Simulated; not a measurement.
## Single-point calculation of Sc$_{3}$GaN$_{4}$ (part 1 of 2)

The run: single-point calculation of Sc$_{3}$GaN$_{4}$ (8 atoms in the cell). Method and program: DFT, PBE0, plane waves, PAW, no spin polarisation.

The structure was built on a prototype by a generator; it need not be a known phase. The geometry comes from this level: r2SCAN. Figures and captions count atoms from 1; the log counts them from 0 in places.

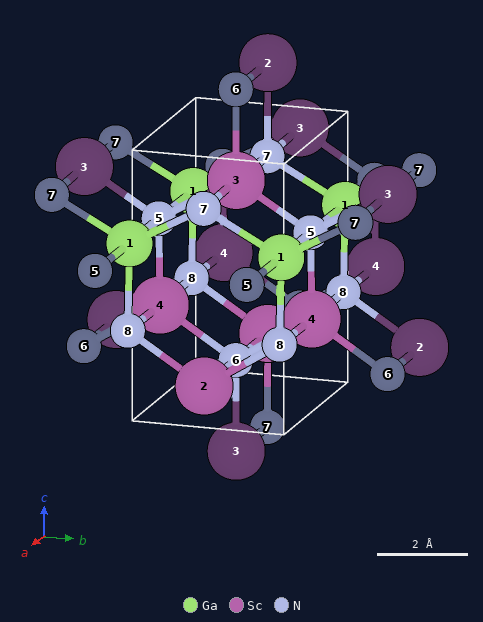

The structure as given in the input (ball-and-stick view of the cell of the calculation, seen slightly off an axis; neighbours outside the cell are drawn fainter; atoms are numbered from 1 in the order of the input). An atom can appear more than once, as a periodic image. Near neighbours in the periodic cell (some may lie outside the picture): Ga has 5 N at 2.01 to 2.45 Å; Sc has 5 N at 2.06 to 2.31 Å; N has 2 Ga at 2.06 to 2.45 Å and 3 Sc at 2.06 to 2.31 Å; N has 5 Sc at 2.11 to 2.28 Å; N has 1 Ga at 2.01 Å and 4 Sc at 2.13 to 2.30 Å.

## Input
```yaml
crystal:
  lattice:
    - [4.5197168948, 0.0, -0.0012802142]
    - [0.0, 3.5930987596, 0.0]
    - [-0.0013744817, 0.0, 6.3212908063]
  atoms:
    - { symbol: Ga, position: [0.0407667709, 0.0, 0.6631031571] }
    - { symbol: Sc, position: [0.0603278501, 0.5, 0.1662428894] }
    - { symbol: Sc, position: [0.5571307132, 0.5, 0.8277261618] }
    - { symbol: Sc, position: [0.5589921689, 0.0, 0.3419645623] }
    - { symbol: "N", position: [0.5826514073, 0.0, 0.6669169365] }
    - { symbol: "N", position: [0.564956325, 0.5, 0.1656456097] }
    - { symbol: "N", position: [0.0684080752, 0.5, 0.8222770324] }
    - { symbol: "N", position: [0.0667666893, 0.0, 0.3461236508] }
kpoints:
  mp_grid: { grid: [4, 4, 2] }
  band_path:
    path:
      - [0.0, 0.0, 0.0]
      - [0.0, 0.5, 0.0]
      - [0.0, 0.5, 0.5]
      - [0.0, 0.0, 0.5]
      - [-0.5, 0.0, 0.5]
      - [-0.5, 0.5, 0.5]
      - [-0.5, 0.5, 0.0]
      - [-0.5, 0.0, 0.0]
      - [0.0, 0.328125, 0.0]
    npoints: 1
hamiltonian:
  xc: pbe0
scf:
  occupations: { method: fixed }
  n_extra_bands: 6
output:
  forces: true
  stress: true
  eigenvalues: true
  write_density: true
  write_potential: true
  elf: true
  volumetric_format: npy
```

Command:
```bash
dft run input.yaml --threads 4 --pin off --max-ram 6451MiB --backend cpu --events-out ev --progress --plain --runs-dir out
```

## What the program printed
```
Warning: output.stress: scf.convergence.dr2_threshold = 1e-7 eV (the SCF's general default) is looser than the 8e-10 eV advised for a printed stress (1e-10 eV for each atom of the cell: 8). What an SCF threshold leaves in a stress goes as its square root, and in the free energy as the threshold itself, and one threshold admits the most on a small cell: of the crystals measured, under no hybrid functional and no lock of the moments, on runs that ended without the residual-converged pass, on stresses that held no estimate of that error, the worst erred by over 100 MPa in a component at 1e-7 eV an atom and by under 5 at 1e-10. Set scf.convergence.dr2_threshold to 8e-10 eV or tighter. The threshold is an SCF's pass mark: one that does not reach it within its budget of iterations ends unconverged, or closes short of it on a stop that the run arms, and scf.convergence.dr2_threshold's page says what that costs each kind of run
Warning: output.stress: scf.exx.energy_threshold = 1e-6 eV is looser than the 8e-8 eV advised for a stress under a hybrid functional (1e-8 eV for each atom of the cell: 8). Every SCF of the exchange loop can meet its threshold on dr2 while the loop round them stops early: no threshold on dr2 bounds what that leaves in the stress. Set scf.exx.energy_threshold to 8e-8 eV or tighter. The threshold is the loop's pass mark: a loop that does not reach it within its budget of cycles ends unconverged, and scf.exx.energy_threshold's page has the law
scf.n_extra_bands = 6 over 33 filled bands (N_el = 66.0): the run solves 39 bands
Engine: dft, aarch64-unknown-linux-gnu
Pseudopotentials: kind: paw
Pseudopotential: Ga, paw, valence charge 13, recommended cutoff 420 eV (normal), Ga.paw
Pseudopotential: Sc, paw, valence charge 11, recommended cutoff 420 eV (normal), Sc.paw
Pseudopotential: N, paw, valence charge 5, recommended cutoff 420 eV (normal), N.paw
Functional definition: PBE0
  parameter a = 0.25
  parameter kappa = 0.804
  parameter beta = 0.06672455060314922
  exchange = (1 - a)*pbe_x(kappa = kappa, mu = beta*pi^2/3) + a*exact_x
  correlation = pbe_c(beta = beta)
davidson cushion auto → on  (no smearing: the cushion is to keep the highest requested band from converging to the state above it; pin scf.eigensolver.cushion to override)
Crystal: 8 atoms, lattice volume = 102.656 Å³
Basis set: ecut = 420 eV, 2007 PW (Γ), exchange–correlation on 64×50×90 points (8 copies of the dense FFT grid, shifted against one another)
Bands: 39, of which v1, the nominal top of the filled ones, is band 33 counted from 1 (32 counted from 0)
Symmetry: 2 space group operations
Space group: Pm (ITA 6), of the structure as read, at distance tolerance 4.7e-5 Å
k-points: 18 of 32 (time reversal used)
Non-local potential: Ga, projectors of the file, l = 0: 2, l = 1: 2, l = 2: 3, l = 3: 1
Non-local potential: Sc, projectors of the file, l = 0: 3, l = 1: 2, l = 2: 3, l = 3: 1
Non-local potential: N, projectors of the file, l = 0: 2, l = 1: 2, l = 2: 1
PAW form: soft (Blöchl's): semilocal exchange-correlation on the pseudo side does not see the compensation charge
PAW frozen core: Ga, regenerated for the run's functional, and the local potential with it (the file was generated under x = pbe(κ = 0.804, μ = 0.2195149727645171), c = pbe(β = 0.06672455060314922))
PAW frozen core: Sc, regenerated for the run's functional, and the local potential with it (the file was generated under x = pbe(κ = 0.804, μ = 0.2195149727645171), c = pbe(β = 0.06672455060314922))
PAW frozen core: N, regenerated for the run's functional, and the local potential with it (the file was generated under x = pbe(κ = 0.804, μ = 0.2195149727645171), c = pbe(β = 0.06672455060314922))
PAW one-centre angular grid: Ga, 590 points (default); XC on 64 Gauss nodes
PAW one-centre angular grid: Sc, 590 points (default); XC on 64 Gauss nodes
PAW one-centre angular grid: N, 110 points (default); XC on 64 Gauss nodes
Initial density: superposition of atomic densities (neutral atoms: chi_scale 0, normalization atom), corrected by the library's trained network
Initial wavefunctions: pseudopotential atomic-orbital guess
Functional: x = pbe(κ = 0.804, μ = 0.2195149727645171), c = pbe(β = 0.06672455060314922), warm-up for x = 0.75 pbe(κ = 0.804, μ = 0.2195149727645171) + 0.25 exact, c = pbe(β = 0.06672455060314922)
SCF iter   1: F=—  HF=-11737.312901 eV  |F-HF|=—  |Δ(HF+E_count)|=         —  Δρ=4.71e-3  dr2=2.88e-2  ethr=1.77e-3  ⟨swp⟩=5.5  Hψ=3111  notcnv=0
preconditioner: auto → none  [insulator: Δε(μ)=1.285 eV  Ē_g=16.509 eV  n_scr=32 (ndim 8)  ℏωp=28.4 eV  f_vac=0.007]
SCF iter   2: F=—  HF=-11737.317725 eV  |F-HF|=—  |Δ(HF+E_count)|=   4.82e-3  Δρ=5.03e-3  dr2=3.40e-2  ethr=4.37e-5  ⟨swp⟩=5.2  Hψ=2403  notcnv=0
iter 3 solved again at ethr=1.69e-6 eV; its pass at ethr=4.37e-5 eV (dr2=1.11e-3 eV) is discarded
SCF iter   3: F=—  HF=-11737.311152 eV  |F-HF|=—  |Δ(HF+E_count)|=   6.57e-3  Δρ=1.11e-3  dr2=1.12e-3  ethr=1.69e-6  ⟨swp⟩=3.8  Hψ=3553  notcnv=0
SCF iter   4: F=—  HF=-11737.311302 eV  |F-HF|=—  |Δ(HF+E_count)|=   1.50e-4  Δρ=6.62e-4  dr2=6.12e-4  ethr=1.69e-6  ⟨swp⟩=4.6  Hψ=1967  notcnv=0
SCF iter   5: F=-11737.311211 eV  HF=-11737.311230 eV  |F-HF|=1.94e-5  |Δ(HF+E_count)|=   7.21e-5  Δρ=1.91e-4  dr2=3.36e-5  ethr=9.27e-7  ⟨swp⟩=4.1  Hψ=1868  notcnv=0
SCF 1 stopped early in 5 iterations: F = -11737.311211 eV  dr2 = 3.36e-5
  greatest PAW one-centre occupation: 0.998 electrons in one spin orbital (limit 2), on the Sc atom at site 2 (counted from 0), in its partial waves of l = 0
Initial density: handed on by an earlier stage of this run
Initial wavefunctions: those handed on with the density
Functional: x = 0.75 pbe(κ = 0.804, μ = 0.2195149727645171) + 0.25 exact, c = pbe(β = 0.06672455060314922)
Frozen-core exchange: fock
SCF iter   1: F=—  HF=-11739.666709 eV  |F-HF|=—  |Δ(HF+E_count)|=         —  Δρ=1.52e-2  dr2=3.04e-1  ethr=5.09e-7  ⟨swp⟩=10.6  Hψ=4577  notcnv=0
preconditioner: auto → none  [insulator: Δε(μ)=3.178 eV  Ē_g=14.096 eV  n_scr=32 (ndim 8)  ℏωp=23.8 eV  f_vac=0.009]
SCF iter   2: F=—  HF=-11739.579020 eV  |F-HF|=—  |Δ(HF+E_count)|=   8.77e-2  Δρ=8.70e-3  dr2=9.32e-2  ethr=5.09e-7  ⟨swp⟩=8.6  Hψ=3923  notcnv=0  defer=6
SCF iter   3: F=—  HF=-11739.560666 eV  |F-HF|=—  |Δ(HF+E_count)|=   1.84e-2  Δρ=2.69e-3  dr2=1.36e-2  ethr=5.09e-7  ⟨swp⟩=5.8  Hψ=3128  notcnv=0
SCF iter   4: F=—  HF=-11739.635849 eV  |F-HF|=—  |Δ(HF+E_count)|=   7.52e-2  Δρ=3.41e-3  dr2=1.47e-2  ethr=5.09e-7  ⟨swp⟩=6.8  Hψ=3308  notcnv=0  defer=1
SCF iter   5: F=—  HF=-11739.631291 eV  |F-HF|=—  |Δ(HF+E_count)|=   4.56e-3  Δρ=8.57e-4  dr2=1.06e-3  ethr=5.09e-7  ⟨swp⟩=5.0  Hψ=2770  notcnv=0
SCF iter   6: F=—  HF=-11739.631066 eV  |F-HF|=—  |Δ(HF+E_count)|=   2.26e-4  Δρ=3.32e-4  dr2=3.96e-4  ethr=5.09e-7  ⟨swp⟩=4.2  Hψ=2153  notcnv=0
SCF iter   7: F=—  HF=-11739.633792 eV  |F-HF|=—  |Δ(HF+E_count)|=   2.73e-3  Δρ=4.94e-4  dr2=3.42e-4  ethr=1.32e-7  ⟨swp⟩=5.2  Hψ=2743  notcnv=0
SCF iter   8: F=-11739.633663 eV  HF=-11739.633688 eV  |F-HF|=2.53e-5  |Δ(HF+E_count)|=   1.04e-4  Δρ=8.09e-5  dr2=1.57e-5  ethr=1.32e-7  ⟨swp⟩=4.1  Hψ=2100  notcnv=0
SCF 2 stopped early in 8 iterations: F = -11739.633663 eV  dr2 = 1.57e-5
  Residual-converged pass: ⟨swp⟩=4.0  Hψ=2188  notcnv=0  max |occ|·‖R‖ = 6.4e-6 eV (tolerance 6.7e-6 eV)  dr2=1.55e-5  dr2_onsite=1.17e-6  max |Δocc| = 0.0e0
hybrid outer 1: dexx = +9.104e-2 eV, tail = 1.97e-4 eV
Frozen-core exchange: fock
SCF iter   1: F=—  HF=-11739.633571 eV  |F-HF|=—  |Δ(HF+E_count)|=         —  Δρ=1.61e-4  dr2=4.12e-5  ethr=1.49e-6  ⟨swp⟩=4.6  Hψ=1768  notcnv=0
preconditioner: auto → none  [insulator: Δε(μ)=3.055 eV  Ē_g=13.754 eV  n_scr=32 (ndim 8)  ℏωp=23.8 eV  f_vac=0.012]
SCF iter   2: F=—  HF=-11739.633560 eV  |F-HF|=—  |Δ(HF+E_count)|=   1.09e-5  Δρ=2.85e-5  dr2=2.18e-6  ethr=5.61e-8  ⟨swp⟩=4.2  Hψ=2055  notcnv=0
SCF iter   3: F=—  HF=-11739.633570 eV  |F-HF|=—  |Δ(HF+E_count)|=   1.05e-5  Δρ=2.82e-5  dr2=9.50e-7  ethr=6.74e-10  ⟨swp⟩=6.3  Hψ=2817  notcnv=0  defer=2
SCF iter   4: F=—  HF=-11739.633570 eV  |F-HF|=—  |Δ(HF+E_count)|=   2.98e-7  Δρ=6.46e-6  dr2=1.02e-7  ethr=6.74e-10  ⟨swp⟩=4.6  Hψ=2192  notcnv=0
SCF iter   5: F=—  HF=-11739.633571 eV  |F-HF|=—  |Δ(HF+E_count)|=   5.80e-7  Δρ=6.87e-6  dr2=6.33e-8  ethr=2.14e-11  ⟨swp⟩=6.8  Hψ=2756  notcnv=0  defer=7
SCF iter   6: F=—  HF=-11739.633571 eV  |F-HF|=—  |Δ(HF+E_count)|=   1.78e-8  Δρ=2.16e-6  dr2=1.40e-8  ethr=2.14e-11  ⟨swp⟩=4.3  Hψ=2349  notcnv=0
SCF iter   7: F=—  HF=-11739.633571 eV  |F-HF|=—  |Δ(HF+E_count)|=   3.97e-8  Δρ=1.90e-6  dr2=4.65e-9  ethr=9.65e-12  ⟨swp⟩=7.0  Hψ=2322  notcnv=0  defer=30
SCF iter   8: F=-11739.633571 eV  HF=-11739.633571 eV  |F-HF|=1.09e-11  |Δ(HF+E_count)|=   1.31e-9  Δρ=5.23e-7  dr2=7.53e-10  ethr=5.78e-12  ⟨swp⟩=4.2  Hψ=1913  notcnv=0
SCF 3 converged in 8 iterations: F = -11739.633571 eV  dr2 = 7.53e-10
  Residual-converged pass: ⟨swp⟩=2.9  Hψ=1505  notcnv=0  max |occ|·‖R‖ = 8.7e-7 eV (tolerance 8.9e-7 eV)  dr2=7.50e-10  dr2_onsite=1.27e-11  max |Δocc| = 0.0e0
hybrid outer 2: dexx = +1.522e-5 eV, tail = 8.55e-8 eV, Δε = 8.06e-3 eV (about 1.87e-4 eV left of the loop's levels), ΔF = 8.00e-3 eV/Å (tail 8.42e-4)
Frozen-core exchange: fock
SCF iter   1: F=—  HF=-11739.633572 eV  |F-HF|=—  |Δ(HF+E_count)|=         —  Δρ=3.25e-6  dr2=1.05e-8  ethr=6.47e-10  ⟨swp⟩=7.7  Hψ=2021  notcnv=0
preconditioner: auto → none  [insulator: Δε(μ)=3.051 eV  Ē_g=13.750 eV  n_scr=32 (ndim 8)  ℏωp=23.8 eV  f_vac=0.012]
SCF iter   2: F=-11739.633572 eV  HF=-11739.633572 eV  |F-HF|=9.82e-11  |Δ(HF+E_count)|=   2.76e-9  Δρ=7.73e-7  dr2=1.23e-9  ethr=1.27e-11  ⟨swp⟩=4.1  Hψ=2072  notcnv=0
SCF 4 converged in 2 iterations: F = -11739.633572 eV  dr2 = 1.23e-9
  Residual-converged pass: ⟨swp⟩=3.0  Hψ=1524  notcnv=0  max |occ|·‖R‖ = 1.2e-6 eV (tolerance 1.2e-6 eV)  dr2=1.22e-9  dr2_onsite=5.81e-11  max |Δocc| = 0.0e0
```

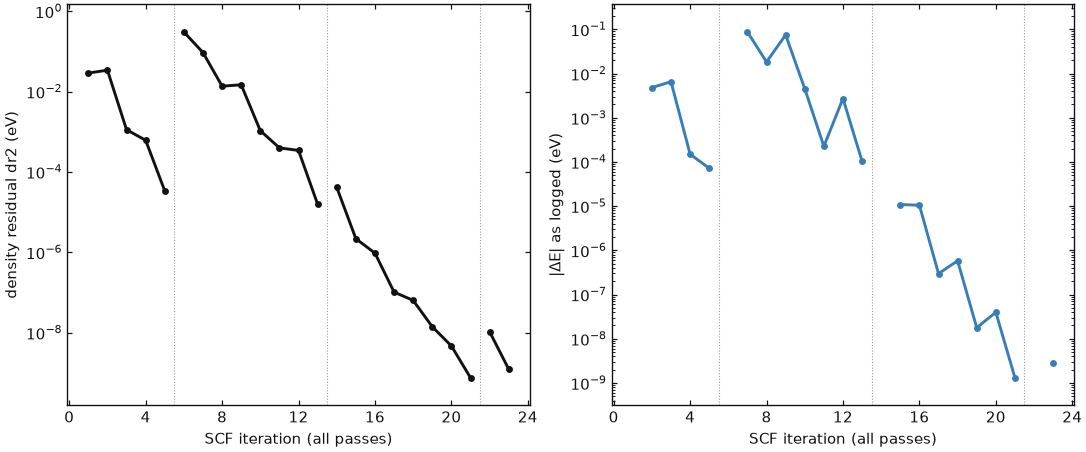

Convergence of the self-consistent field: density residual dr2 and size of the energy change against the SCF iteration. The run starts with a semilocal functional; after that each stretch between dotted lines is one SCF of the hybrid functional between two exact rebuilds of the exchange operator by the outer loop. Early passes are stopped at a loose threshold. The passes take 5, 8, 8 and 2 iterations.

```
hybrid outer 3: dexx = +4.912e-9 eV, tail = 2.63e-9 eV, Δε = 7.89e-5 eV (about 1.54e-5 eV left of the loop's levels), ΔF = 1.57e-4 eV/Å (tail 1.40e-4)
the search or the solves at the SCF's close seem to have found levels that the self-consistency loop had missed (the run counts 1). By its estimate they hold under 1e-12 electrons; where the run keeps them, the occupations were computed again with them
NSCF: frozen V_eff on 9 k-points
hybrid SCF converged: 3 outer / 18 inner (+5 warm-up), last move |dexx| = 4.91e-9 eV, tail = 2.63e-9 eV
Stability not checked: this state was not tested for a lower state beside it, because the functional holds exact exchange (a hybrid, or Hartree-Fock), whose exchange loop this test does not read (fock_operator; see scf.lower_state_search)
Free energy (F): -11739.633572 eV
Frozen-core exchange: fock
Harris-Foulkes:  -11739.633572 eV  (|F-HF|=9.82e-11)
Internal energy: -11739.633572 eV  (E = F + TS)
E sigma→0 (E₀):  -11739.633572 eV
Fermi energy:    9.344848 eV
--- Per-component energies (eV) ---
  E_band       = -571.434298
  E_kinetic    = 1431.283294
  E_local      = -4965.895589  (includes V_loc(G=0)·N_el)
  E_nonlocal   = 843.956053
  E_hartree    = 1943.205597
  E_xc         = -485.573334
  E_vxc        = -586.618182  (∫ρ·V_xc dr)
  E_exx        = -231.778483  (= α·E_x^exact, valence–valence)
  E_paw        = -5281.356555  (= ΣΔE_a)
  E_vpaw       = -717.014608  (= ΣTr[D̂ρ^β])
  E_aug_tail   = 0.000272  (compensation charges beyond the density's cutoff)
  E_ewald      = -4992.980370
  E_core_change = -0.494455  (= ΣΔE_core)
  E_smearing   = -0.000000  (= −TS)
  E_closure    = -0.000001  (closes the sum)
  Σ components = -11739.633572   (vs F -11739.633572, Δ=1.82e-12)
--- Forces (eV/Å), atoms counted from 1 ---
  atom   1  Ga    -0.02116470     0.00000000     0.00451133
  atom   2  Sc     0.00211872    -0.00000000     0.01662279
  atom   3  Sc     0.01312461     0.00000000    -0.03794311
  atom   4  Sc     0.00929905    -0.00000000     0.04483046
  atom   5  N     -0.01739527     0.00000000    -0.00890474
  atom   6  N     -0.00254869     0.00000000     0.00148774
  atom   7  N      0.00976817     0.00000000     0.02784960
  atom   8  N      0.00683625     0.00000000    -0.04847136
  max |Σ_I F_I| component: 3.81e-5 eV/Å
--- Stress (GPa, compression-positive) ---
       -1.184228       0.000000      -0.008522
        0.000000      -0.761280       0.000000
       -0.008522       0.000000      -0.844551
  P = ⅓ Tr σ = -0.9300 GPa (-9.300 kbar)
--- Band table (eV; the first three rows and the last of 18) ---
  k-point 0: bands = ["-42.7963", "-42.4458", "-42.4266", "-20.0073", "-19.9577", "-19.9376", "-19.7663", "-19.5666", "-19.5427", "-19.4962", "-19.4959", "-19.4792", "-7.6895", "-7.5394", "-7.2384", "-7.1957", "-7.1604", "-6.7574", "-5.1287", "-4.8623", "-4.1070", "3.9604", "4.6452", "6.0123", "6.2695", "6.4196", "6.6357", "6.6951", "7.0810", "7.1062", "7.5234", "8.3193", "9.3448", "12.5474", "13.4098", "14.1140", "14.2331", "15.1694", "15.3472"]
  k-point 1: bands = ["-42.7962", "-42.4454", "-42.4271", "-20.0045", "-19.9571", "-19.9368", "-19.6716", "-19.5971", "-19.5789", "-19.5348", "-19.5043", "-19.4684", "-7.6785", "-7.5610", "-7.2379", "-7.1956", "-7.1604", "-6.4812", "-5.5188", "-4.8159", "-4.0580", "4.2120", "4.6400", "5.8727", "5.9166", "6.1525", "6.4463", "6.8783", "7.0905", "7.3421", "7.9547", "8.2866", "8.6595", "13.4558", "13.6630", "14.3515", "14.8385", "15.0187", "15.4890"]
```

Time and hardware: the PBE0 single point behind this (8 atoms in its input) took 76 s of wall time on 4 threads of Arm Neoverse V2, with a peak memory of 1.7 GiB. The host was shared with other jobs. The program was a development build.
